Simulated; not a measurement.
Al wire along [110], 3 atoms a period, Ti in place of one Al: transmission against energy.

Computed with an electronic-structure code: DFT PBE, plane waves, PAW; transmission of a junction in a wire. Run with cutoff 350 eV, 1×1×4 k-mesh, Fermi-Dirac occupations, smearing width 0.05 eV, defect Ti in place of one Al, PAW set soft 2. The program's warnings: cutoff below recommended and xc potential rough in thin density. The program calls the step of the lead's Hamiltonian too large.

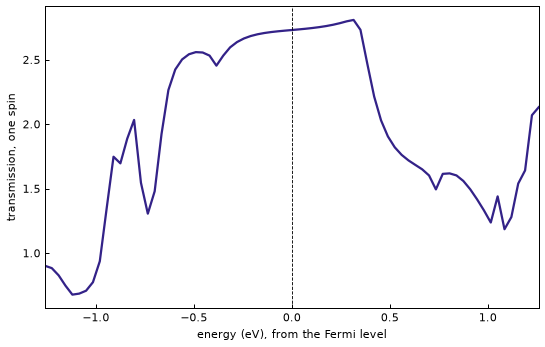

Transmission, one spin, plotted against energy.

What are the main numbers here, and why do they look so?

At the Fermi level the transmission is 2.73. Each channel passes at most one electron wave, so a value between whole numbers means that at least one channel is partly reflected.

The transmission, one spin by energy, zero at the Fermi level:

```tsv
energy (eV)	transmission, one spin
-1.190	0.827
-1.015	0.773
-0.805	2.03
-0.595	2.42
-0.385	2.45
-0.210	2.68
0.000	2.73
0.210	2.77
0.315	2.81
0.385	2.47
0.595	1.72
0.805	1.62
1.015	1.24
1.050	1.44
1.190	1.64
```

Measured cost: 60 s on 4 threads of Arm Neoverse V1, shared host (SCF, transmission and DOS, PBE, TiAl26, 27 atoms, k-mesh 1×1×4, cutoff 350 eV).

[Logs are printed without paths, hosts, clocks, repeated set-up lines and the standing remarks that a program may print on its own settings, such as how far it seeks lower states.]

[Hosts, paths, dates, database ids (printed as entryN), source tags and the programs' standing remarks are cut or masked in the printed files.]
